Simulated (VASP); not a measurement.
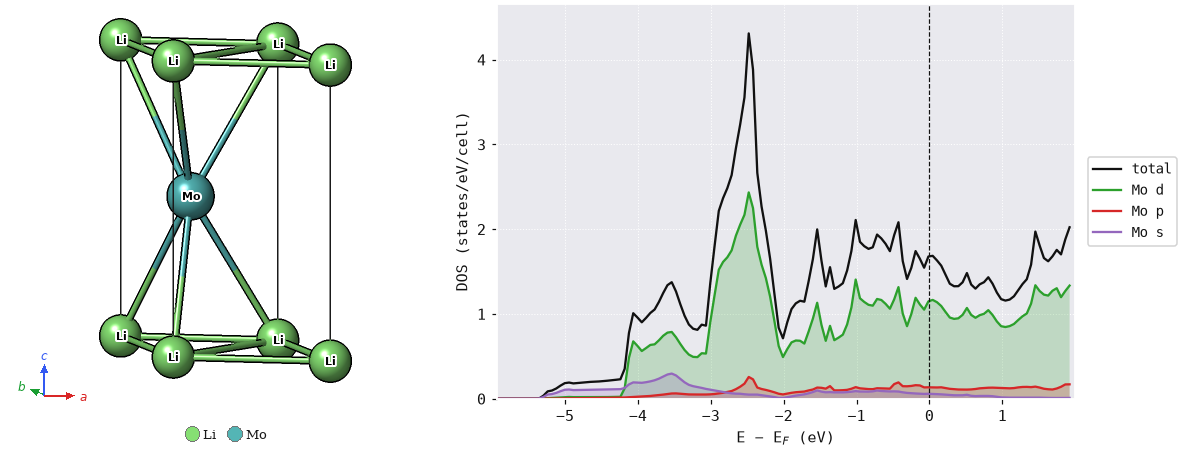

Write a caption that states what the plot shows.

Density of states of LiMo, space group P-6m2 (No. 187), 2 atoms in the cell (a = 2.673 Å, c = 5.005 Å (hexagonal axes)), beside the structure. Computed with VASP: BEEF-vdW, VASP PAW PBE potentials, release 64 (Li_sv, Mo_pv), no spin polarisation, no spin-orbit coupling, 11×11×6 k mesh in the self-consistent step, 520 eV cutoff, Methfessel-Paxton smearing of 0.2 eV. Energies are counted from the Fermi level. The partial curves are projected inside the PAW spheres; the rest of the total lies in parts that aren't drawn and between the spheres.

It is a metal. The density of states at the Fermi level is about 1.6 per eV and cell (mean within 0.25 eV), or 0.81 per atom. By projected weight, the states within 0.3 eV of the Fermi level are Mo d (84 %). The tallest peak in the window is at −2.5 eV; by projected weight it is Mo d (90 %).

The density of states was taken on a 17×17×9 mesh with the tetrahedron method. The PAW data sets were made with another functional. The cell was built by a generator and needn't be a form met in nature.

Cost: the VASP run behind this (2 atoms in its input) took 76 s of wall time on one MPI rank of Intel Xeon Platinum 8488C (Sapphire Rapids). Launch command: `mpirun -np 1 vasp_std > vasp.out`. The host was shared with other jobs, which can slow a run.
